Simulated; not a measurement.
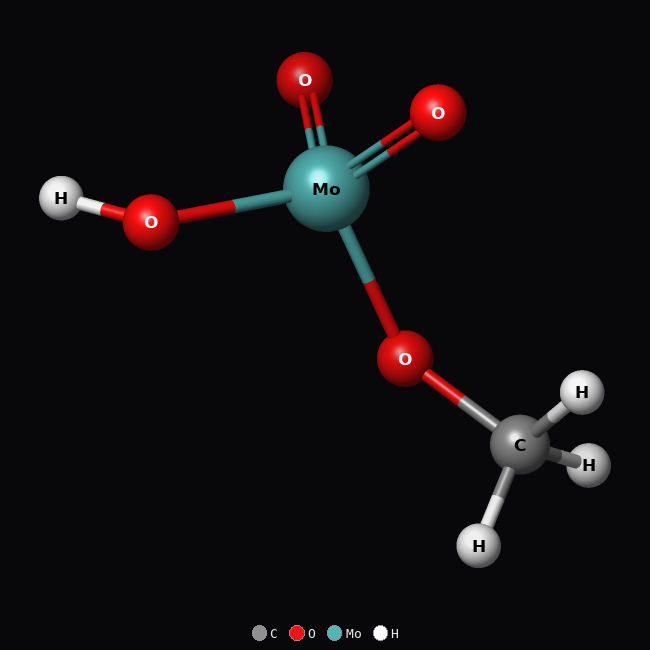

Starting geometry of the run.

Input file:

```yaml
crystal:
  periodic: [false, false, false]
  atoms:
    - {symbol: C, position_ang: [-0.337722, -1.515311, 1.020665]}
    - {symbol: O, position_ang: [-0.086361, -0.146836, 0.799591]}
    - {symbol: Mo, position_ang: [-0.109447, 0.972708, -0.669521]}
    - {symbol: O, position_ang: [-0.841892, 0.165529, -1.945857]}
    - {symbol: O, position_ang: [-0.991911, 2.353177, -0.302181]}
    - {symbol: O, position_ang: [1.642529, 1.430633, -1.154831]}
    - {symbol: H, position_ang: [0.591506, -2.005324, 1.321935]}
    - {symbol: H, position_ang: [-0.723293, -1.997177, 0.117692]}
    - {symbol: H, position_ang: [-1.070462, -1.614676, 1.824798]}
    - {symbol: H, position_ang: [2.010154, 2.306077, -1.009292]}
basis:
  gaussian: {orbitals: def2-SVP}
hamiltonian: {xc: {name: r2SCAN}, dispersion: rvv10}
md: {timestep: 1 fs, n_steps: 30, ensemble: nvt_langevin, temperature: 1500, initial_velocities: maxwell_boltzmann, friction: 0.01, seed: 883}
```

Command:

```sh
dft run in.yaml --threads 4 --pin off --events-out ev --progress --plain --max-ram 11315MiB
```

Output (its end):

```
mean field -11136.23864842 eV, -409.2492219158 hartree, gradient 2.5e-5 eV, S^2 0.000000; 0 other end points of the search recorded, 0 dependent functions left out
the calculation of the forces begins
reference -11136.23867375 eV, -409.2492228466 hartree; 28, 28 occupied and 93, 93 virtual orbitals, 1265 factors
1265 factors; their error is unknown
mean field -11136.23864842 eV, -409.2492219158 hartree, gradient 2.7e-5 eV, S^2 0.000000; 1 other end points of the search recorded, 0 dependent functions left out
the calculation of the forces begins
reference -11136.23867375 eV, -409.2492228466 hartree; 28, 28 occupied and 93, 93 virtual orbitals, 1265 factors
md step    30: t =    30.00 fs  T =  1025.6 K  F+E_penalty+E_count = -11136.23864842 eV  E_kin = 1.325668 eV  (34 SCF iters)
Total energy: -11136.23867375 eV, -409.2492228466 hartree
Atom 0 at    -0.622509    -1.324491     1.049109 Å, force     1.939100     0.099513     1.396630 eV/Å
Atom 1 at    -0.079614    -0.002752     0.921525 Å, force    -1.657718    -1.474900    -0.363901 eV/Å
Atom 2 at    -0.123747     0.948813    -0.696124 Å, force     6.330931    -0.167856     1.506140 eV/Å
Atom 3 at    -0.813844     0.185918    -1.984780 Å, force    -1.386797    -0.974606    -1.919928 eV/Å
Atom 4 at    -0.708229     2.463008    -0.467518 Å, force    -2.003943     2.571946     0.371349 eV/Å
Atom 5 at     1.799320     1.370317    -1.045193 Å, force    -2.011388    -1.137176    -0.053933 eV/Å
Atom 6 at    -0.071891    -1.907387     1.784622 Å, force     1.824515    -0.364446    -0.473958 eV/Å
Atom 7 at    -0.930403    -1.932986     0.236676 Å, force     0.620105    -0.279521    -2.093428 eV/Å
Atom 8 at    -1.446919    -1.496181     1.648758 Å, force    -3.315127     1.621177     1.591396 eV/Å
Atom 9 at     2.397013     1.703251    -0.357999 Å, force    -0.339677     0.105869     0.039632 eV/Å
Dipole moment:     0.083616    -0.517715     0.588213 e Å
```

Self-consistency was reached.

Time and hardware: the calculation behind this (10 atoms in its input) needed 2.4 min of wall time on 4 threads of Arm Neoverse V2. The host was shared, and the program was a development build.
